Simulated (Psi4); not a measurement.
## C2HF5: frequency calculation

The run: frequency calculation of C2HF5, SMILES FC(F)C(F)(F)F. Method and program: BP86/6-31G*, RKS (Psi4 1.11).

The geometry was optimised with BP86/6-31G* (4 decimals).

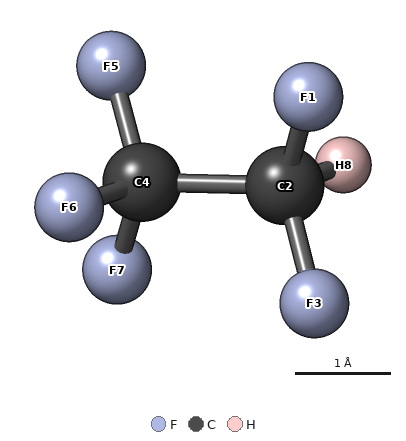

The input geometry (ball-and-stick view, seen at a tilt; atoms are numbered from 1 in the order of the input).

## The input (run.py)
```python
import numpy as np
from ase.calculators.psi4 import Psi4
from ase.io import read
from ase.vibrations import Vibrations

atoms = read('c2hf5.sdf')
calc = Psi4(atoms=atoms, method='bp86', basis='6-31G*', memory='1600MB', num_threads=1, charge=0, multiplicity=1, label='c2hf5')
atoms.calc = calc

vib = Vibrations(atoms, delta=0.01)
vib.run()
vib.summary()
```

## File c2hf5.sdf
```

     RDKit          3D

  8  7  0  0  0  0  0  0  0  0999 V2000
    1.1302   -0.5556    1.2490 F   0  0  0  0  0  0  0  0  0  0  0  0
    0.1948   -0.7184    0.2669 C   0  0  0  0  0  0  0  0  0  0  0  0
   -0.9297   -1.2803    0.8014 F   0  0  0  0  0  0  0  0  0  0  0  0
   -0.1676    0.6672   -0.3090 C   0  0  0  0  0  0  0  0  0  0  0  0
    0.9395    1.2383   -0.8456 F   0  0  0  0  0  0  0  0  0  0  0  0
   -0.6628    1.4854    0.6428 F   0  0  0  0  0  0  0  0  0  0  0  0
   -1.0948    0.5222   -1.2884 F   0  0  0  0  0  0  0  0  0  0  0  0
    0.5983   -1.3773   -0.5232 H   0  0  0  0  0  0  0  0  0  0  0  0
  2  1  1  0
  3  2  1  0
  4  2  1  0
  5  4  1  0
  6  4  1  0
  7  4  1  0
  8  2  1  0
M  END
$$$$
```

Launched with:
```bash
python run.py
```

## What the program printed
```
gradient() will perform analytic gradient computation.

   => Loading Basis Set <=

    Name: 6-31G*
    Role: ORBITAL
    Keyword: BASIS

         ---------------------------------------------------------
                                   SCF
                              RKS Reference
                        1 Threads,   1525 MiB Core
         ---------------------------------------------------------

  ==> Geometry <==

    Molecular point group: c1
    Full point group: C1

    Geometry (in Angstrom), charge = 0, multiplicity = 1:

       Center              X                  Y                   Z               Mass
    ------------   -----------------  -----------------  -----------------  -----------------
         F            1.220233720048    -0.762144199291     1.168987466863    18.998403162730
         C            0.284833720048    -0.924944199291     0.186887466863    12.000000000000
         F           -0.839666279952    -1.486844199291     0.721387466863    18.998403162730
         C           -0.077566279952     0.460655800709    -0.389012533137    12.000000000000
         F            1.029533720048     1.031755800709    -0.925612533137    18.998403162730
         F           -0.572766279952     1.278855800709     0.562787466863    18.998403162730
         F           -1.004766279952     0.315655800709    -1.368412533137    18.998403162730
         H            0.688333720048    -1.583844199291    -0.593212533137     1.007825032230

  Running in c1 symmetry.

  Rotational constants: A =      0.11903  B =      0.07900  C =      0.06528 [cm^-1]
  Rotational constants: A =   3568.51564  B =   2368.39134  C =   1956.92891 [MHz]
  Nuclear repulsion =  355.397413627712012

  Charge       = 0
  Multiplicity = 1
  Electrons    = 58
  Nalpha       = 29
  Nbeta        = 29

  ==> Algorithm <==

  SCF Algorithm Type is DF.
  DIIS enabled.
  MOM disabled.
  Fractional occupation disabled.
  Guess Type is SAD.
  Energy threshold   = 1.00e-08
  Density threshold  = 1.00e-08
  Integral threshold = 1.00e-12

  ==> Primary Basis <==

  Basis Set: 6-31G*
    Blend: 6-31G*
    Number of shells: 44
    Number of basis functions: 107
    Number of Cartesian functions: 107
    Spherical Harmonics?: false
    Max angular momentum: 2

  ==> DFT Potential <==

   => LibXC <=

    Version 7.1.2

   => Composite Functional: BP86 <=

    BP86 GGA Exchange-Correlation Functional

    Deriv               =              1
    GGA                 =           TRUE
    Meta                =          FALSE

    Exchange Hybrid     =          FALSE
    MP2 Hybrid          =          FALSE

   => Exchange Functionals <=

    1.0000     XC_GGA_X_B88

   => Correlation Functionals <=

    1.0000     XC_GGA_C_P86

   => LibXC Density Thresholds  <==

    XC_GGA_C_P86:  1.00E-15
    XC_GGA_X_B88:  1.00E-15

   => Molecular Quadrature <=

    Radial Scheme          =       TREUTLER
    Pruning Scheme         =           NONE
    Nuclear Scheme         =       TREUTLER

    Blocking Scheme        =         OCTREE
    BS radius alpha        =              1
    Pruning alpha          =              1
    Radial Points          =             75
    Spherical Points       =            302
    Total Points           =         170816
    Total Blocks           =           1352
    Max Points             =            256
    Max Functions          =            104
    Weights Tolerance      =       1.00E-15

   => Loading Basis Set <=

    Name: (6-31G* AUX)
    Role: JKFIT
    Keyword: DF_BASIS_SCF

  ==> Integral Setup <==

  DFHelper Memory: AOs need 0.055 GiB; user supplied 0.685 GiB.
  SCF_SUBTYPE=INCORE selected. In-core MEM_DF algorithm will be used.
  Using in-core AOs.

  ==> MemDFJK: Density-Fitted J/K Matrices <==

    J tasked:                   Yes
    K tasked:                    No
    wK tasked:                   No
    Memory [MiB]:               701
    Algorithm:                 Core
    Schwarz Cutoff:           1E-12
    Mask sparsity (%):       1.7469
    Fitting Condition:        1E-10

   => Auxiliary Basis Set <=

  Basis Set: (6-31G* AUX)
    Blend: CC-PVDZ-JKFIT
    Number of shells: 177
    Number of basis functions: 592
    Number of Cartesian functions: 592
    Spherical Harmonics?: false
    Max angular momentum: 3

  Cached 100.0% of DFT collocation blocks in 0.433 [GiB].

  Minimum eigenvalue in the overlap matrix is 2.0434782511E-03.
  Reciprocal condition number of the overlap matrix is 3.1690371189E-04.
    Using symmetric orthogonalization.

  ==> Pre-Iterations <==

  SCF Guess: Superposition of Atomic Densities via on-the-fly atomic UHF (no occupation information).

   -------------------------
    Irrep   Nso     Nmo
   -------------------------
     A        107     107
   -------------------------
    Total     107     107
   -------------------------

  ==> Iterations <==

                           Total Energy        Delta E     RMS |[F,P]|

   @DF-RKS iter SAD:  -575.70934808272739   -5.75709e+02   0.00000e+00
   @DF-RKS iter   1:  -575.92781407669486   -2.18466e-01   4.68023e-03 ADIIS/DIIS
   @DF-RKS iter   2:  -575.85604323939481    7.17708e-02   6.62062e-03 ADIIS/DIIS
   @DF-RKS iter   3:  -575.99912179407397   -1.43079e-01   1.20250e-03 ADIIS/DIIS
   @DF-RKS iter   4:  -576.00574652445675   -6.62473e-03   2.15220e-04 ADIIS/DIIS
   @DF-RKS iter   5:  -576.00594558159423   -1.99057e-04   7.05036e-05 DIIS
   @DF-RKS iter   6:  -576.00596582491130   -2.02433e-05   1.92913e-05 DIIS
   @DF-RKS iter   7:  -576.00596706574504   -1.24083e-06   6.53986e-06 DIIS
   @DF-RKS iter   8:  -576.00596722861303   -1.62868e-07   1.30006e-06 DIIS
   @DF-RKS iter   9:  -576.00596723363469   -5.02166e-09   5.95175e-07 DIIS
   @DF-RKS iter  10:  -576.00596723493140   -1.29671e-09   8.24540e-08 DIIS
   @DF-RKS iter  11:  -576.00596723495892   -2.75122e-11   6.80951e-09 DIIS
  Energy and wave function converged.

  ==> Post-Iterations <==

   Electrons on quadrature grid:
      Ntotal   =   58.0000078304 ; deviation = 7.830e-06

    Orbital Energies [Eh]
    ---------------------

    Doubly Occupied:

       1A    -24.343747     2A    -24.343722     3A    -24.343452
       4A    -24.329559     5A    -24.329423     6A    -10.166644
       7A    -10.097753     8A     -1.214895     9A     -1.165333
      10A     -1.131981    11A     -1.131464    12A     -1.111931
      13A     -0.711367    14A     -0.614485    15A     -0.547280
      16A     -0.542037    17A     -0.538971    18A     -0.499190
      19A     -0.498238    20A     -0.410580    21A     -0.408031
      22A     -0.403807    23A     -0.382301    24A     -0.372677
      25A     -0.367210    26A     -0.359543    27A     -0.354011
      28A     -0.350026    29A     -0.303701

    Virtual:

      30A      0.031303    31A      0.041547    32A      0.091562
      33A      0.127153    34A      0.168756    35A      0.171179
      36A      0.184390    37A      0.418937    38A      0.436281
      39A      0.449603    40A      0.495250    41A      0.497754
      42A      0.570655    43A      0.636063    44A      0.763395
      45A      0.881731    46A      0.962659    47A      0.976849
      48A      0.980313    49A      1.005348    50A      1.034866
      51A      1.062838    52A      1.124617    53A      1.215626
      54A      1.232601    55A      1.241008    56A      1.252173
      57A      1.274873    58A      1.280544    59A      1.289646
      60A      1.299698    61A      1.310612    62A      1.330156
      63A      1.420386    64A      1.454707    65A      1.527241
      66A      1.563534    67A      1.575836    68A      1.637708
      69A      1.663411    70A      1.690264    71A      1.719186
      72A      1.738154    73A      1.745077    74A      1.779090
      75A      1.827162    76A      1.828317    77A      1.872998
      78A      1.878268    79A      1.890443    80A      1.941907
      81A      1.943629    82A      1.958889    83A      1.989908
      84A      2.052518    85A      2.057827    86A      2.171674
      87A      2.221031    88A      2.244746    89A      2.306124
      90A      2.393223    91A      2.412124    92A      2.590890
      93A      2.657481    94A      2.729533    95A      2.770052
      96A      2.911781    97A      2.919238    98A      2.935160
      99A      2.961127   100A      2.992218   101A      3.915732
     102A      4.060807   103A      4.239436   104A      4.420359
     105A      4.723670   106A      4.784099   107A      5.074531

    Final Occupation by Irrep:
              A
    DOCC [    29 ]
    NA   [    29 ]
    NB   [    29 ]

  @DF-RKS Final Energy:  -576.00596723495892

   => Energetics <=

    Nuclear Repulsion Energy =            355.3974136277120124
    One-Electron Energy =               -1506.6406031098533731
    Two-Electron Energy =                 638.7403989044947821
    DFT Exchange-Correlation Energy =     -63.5031766573123519
    Empirical Dispersion Energy =           0.0000000000000000
    VV10 Nonlocal Energy =                  0.0000000000000000
    Total Energy =                       -576.0059672349589164

Computation Completed

Properties will be evaluated at   0.000000,   0.000000,   0.000000 [a0]

Properties computed using the SCF density matrix

 Multipole Moments:

 ------------------------------------------------------------------------------------
     Multipole            Electronic (a.u.)      Nuclear  (a.u.)        Total (a.u.)
 ------------------------------------------------------------------------------------

 L = 1.  Multiply by 2.5417464519 to convert [e a0] to [Debye]
 Dipole X            :         -0.6180956            0.8032390            0.1851434
 Dipole Y            :          1.5168944           -1.8407134           -0.3238190
 Dipole Z            :          0.3788897           -0.7062415           -0.3273518
 Magnitude           :                                                    0.4962822

 ------------------------------------------------------------------------------------

	total time  =          4 seconds =       0.07 minutes

         ------------------------------------------------------------
                                   SCF GRAD
         ------------------------------------------------------------

  ==> Geometry <==

    Molecular point group: c1
    Full point group: C1

    Geometry (in Angstrom), charge = 0, multiplicity = 1:

       Center              X                  Y                   Z               Mass
    ------------   -----------------  -----------------  -----------------  -----------------
         F            1.220233720048    -0.762144199291     1.168987466863    18.998403162730
         C            0.284833720048    -0.924944199291     0.186887466863    12.000000000000
         F           -0.839666279952    -1.486844199291     0.721387466863    18.998403162730
         C           -0.077566279952     0.460655800709    -0.389012533137    12.000000000000
         F            1.029533720048     1.031755800709    -0.925612533137    18.998403162730
         F           -0.572766279952     1.278855800709     0.562787466863    18.998403162730
         F           -1.004766279952     0.315655800709    -1.368412533137    18.998403162730
         H            0.688333720048    -1.583844199291    -0.593212533137     1.007825032230

  Nuclear repulsion =  355.397413627711956

  ==> Basis Set <==

  Basis Set: 6-31G*
    Blend: 6-31G*
    Number of shells: 44
    Number of basis functions: 107
    Number of Cartesian functions: 107
    Spherical Harmonics?: false
    Max angular momentum: 2

  ==> DFJKGrad: Density-Fitted SCF Gradients <==

    Gradient:                    1
    J tasked:                  Yes
    K tasked:                   No
    wK tasked:                  No
    Integrals threads:           1
    Memory [MiB]:             1144
    Schwarz Cutoff:          1E-12
    Fitting Condition:       1E-10

   => Auxiliary Basis Set <=

  Basis Set: (6-31G* AUX)
    Blend: CC-PVDZ-JKFIT
    Number of shells: 177
    Number of basis functions: 592
    Number of Cartesian functions: 592
    Spherical Harmonics?: false
    Max angular momentum: 3

  ==> DFT Potential <==

   => LibXC <=

    Version 7.1.2

   => Composite Functional: BP86 <=

    BP86 GGA Exchange-Correlation Functional

    Deriv               =              1
    GGA                 =           TRUE
    Meta                =          FALSE

    Exchange Hybrid     =          FALSE
    MP2 Hybrid          =          FALSE

   => Exchange Functionals <=

    1.0000     XC_GGA_X_B88

   => Correlation Functionals <=

    1.0000     XC_GGA_C_P86

   => LibXC Density Thresholds  <==

    XC_GGA_C_P86:  1.00E-15
    XC_GGA_X_B88:  1.00E-15

   => Molecular Quadrature <=

    Radial Scheme          =       TREUTLER
    Pruning Scheme         =           NONE
    Nuclear Scheme         =       TREUTLER

    Blocking Scheme        =         OCTREE
    BS radius alpha        =              1
    Pruning alpha          =              1
    Radial Points          =             75
    Spherical Points       =            302
    Total Points           =         170816
    Total Blocks           =           1352
    Max Points             =            256
    Max Functions          =            104
    Weights Tolerance      =       1.00E-15

  -Total Gradient:
     Atom            X                  Y                   Z
    ------   -----------------  -----------------  -----------------
       1       -0.000087766297    -0.000477683741    -0.000540849711
       2        0.001185441740    -0.001886202276    -0.003291914462
       3        0.000397942331    -0.000163484572    -0.000190883196
       4       -0.000028084483     0.000029272646     0.000270386309
       5       -0.000057232101    -0.000005371605     0.000033222886
       6       -0.000066909425     0.000133337714     0.000094984863
       7        0.000009444150     0.000022767503     0.000031882897
       8       -0.001336834097     0.002276973689     0.003629587325

	total time  =          1 seconds =       0.02 minutes
```

## Standard output
```
---------------------
  #    meV     cm^-1
---------------------
  0    1.7i     13.4i
  1    0.7i      5.5i
  2    0.4i      3.4i
  3    0.4i      2.8i
  4    0.2i      1.4i
  5    0.0       0.1
  6    6.9      56.0
  7   23.7     191.5
  8   28.1     226.9
  9   42.3     340.8
 10   48.4     390.0
 11   60.8     490.5
 12   67.9     547.7
 13   68.5     552.9
 14   85.8     692.2
 15  104.2     840.5
 16  137.8    1111.8
 17  138.8    1119.5
 18  144.5    1165.4
 19  147.6    1190.3
 20  158.3    1276.6
 21  168.7    1360.8
 22  173.4    1398.8
 23  373.3    3010.5
---------------------
Zero-point energy: 0.990 eV
```

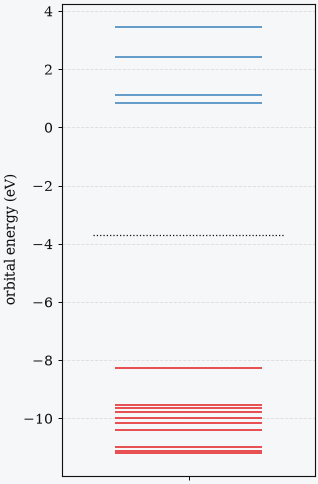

Orbital energies near the frontier; the dotted line parts filled from empty levels, and levels within 0.02 eV of each other stand side by side. Highest filled −8.26 eV, lowest empty 0.85 eV, 9.11 eV apart.

## Summary

- outcome: converged
- total energy: −576.006002 hartree
- basis functions: 107
- HOMO: −8.26 eV
- LUMO: 0.85 eV
- dipole moment: 1.26 D
- hardware: 1 thread of Intel Xeon (Granite Rapids), 12 GiB of memory available, shared host
- wall time: 4.7 min
- peak memory: 1.9 GiB
